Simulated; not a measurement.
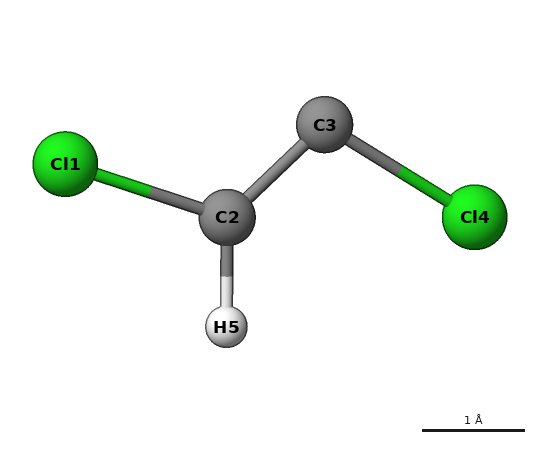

Orthographic view with a scale bar. State: charge −1, singlet. Computed geometry: PBE0-D4/def2-TZVPD optimisation. No frequency run is at hand to confirm it as a minimum.

Reconstruct the coordinates (Å) as seen: x to the right, y up, z towards the viewer, origin at the mean of the atomic positions.

```xyz
5
C2HCl2
Cl  -1.95   0.45   0.72
C   -0.36  -0.07   0.11
C    0.60   0.84  -0.06
Cl   2.07  -0.07  -0.70
H   -0.37  -1.15  -0.07
```

Time and hardware: the PBE0-D4/def2-TZVPD run behind this (5 atoms in its input) took 25 s on 2 threads of Arm Neoverse V2. The host was shared, so the time is rough. The program was a development build.
